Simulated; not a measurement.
# Run report: Ag₂As, geometry relaxation

Ag₂As (3 atoms in the cell), set up with DFT, PBE, plane waves, PAW, Ueff = 30 eV on Ag f.

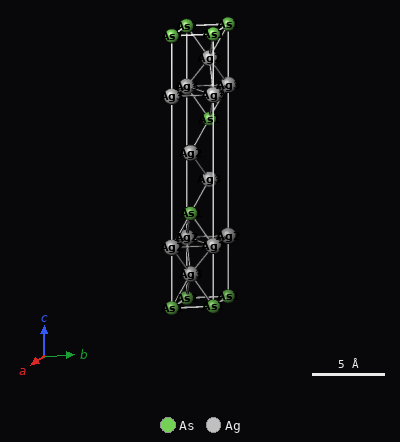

*The starting structure (ball-and-stick view of the cell 3 times as large as that of the calculation, set on its symmetry axes, seen slightly off an axis; atoms are numbered from 1 in the order of the input). An atom can appear more than once, as a periodic image.*

### Input file
```yaml
crystal:
  lattice:
    - [1.4765253886, -0.8524723306, 6.5746505297]
    - [0.0, 1.7049446611, 6.5746505297]
    - [-1.4765253886, -0.8524723306, 6.5746505297]
  atoms:
    - { symbol: As, position: [0.0, 0.0, 0.0] }
    - { symbol: Ag, position: [0.2226781896, 0.2226781896, 0.2226781896] }
    - { symbol: Ag, position: [0.7773218104, 0.7773218104, 0.7773218104] }
kpoints:
  mp_grid: { grid: [13, 13, 13] }
scf:
  occupations: { method: fermi_dirac, width: 0.05 }
  max_iter: 50
hamiltonian:
  xc: pbe
  pseudopotentials: { kind: paw }
  hubbard: { sites: [{ species: Ag, l: f, u_eff: 30.0 }] }
output:
  forces: true
  stress: true
relax:
  f_tol: 0.005
  max_steps: 30
  cell: { stress_tol: 0.2, fix: [volume] }
```

Machine: 1 thread of Intel Xeon (Sapphire Rapids), 32 GiB of memory available, shared host.

Run as:
```bash
dft run input.yaml --threads 1 --pin off --max-ram 3072MiB --backend cpu --events-out ev --progress --plain --runs-dir out
```

### Output
```
Error: inconsistent input (hamiltonian.hubbard.sites[].l, hamiltonian.hubbard.sites[].shell): the file of Ag doesn't list 4f, and it can't be added: PBE doesn't bind the shell 4f of the free atom, whose level lies at +1.09 eV. Type an atom or ion with it (hamiltonian.pseudopotentials.projection_atoms), take another file or name another shell
```

### Outcome

```json
{"quantity": "outcome", "value": "refused by the program"}
{"quantity": "space group (tolerance 0.01 Å)", "value": "R-3m (166)"}
```

### What went wrong

The input was spoiled on purpose: a U on a shell that isn't there (`hamiltonian.hubbard`). The program refused the input: “inconsistent input (hamiltonian.hubbard.sites[].l, hamiltonian.hubbard.sites[].shell): the file of Ag doesn't list 4f, and it can't be added: PBE doesn't bind the shell 4f of the free atom, whose level lies at +1.09 eV …”

Run time: the run behind this (3 atoms in its input) lasted 0.12 s of wall time on one thread of Intel Xeon Platinum 8488C (Sapphire Rapids). The machine was shared with other jobs. The program was a development build.
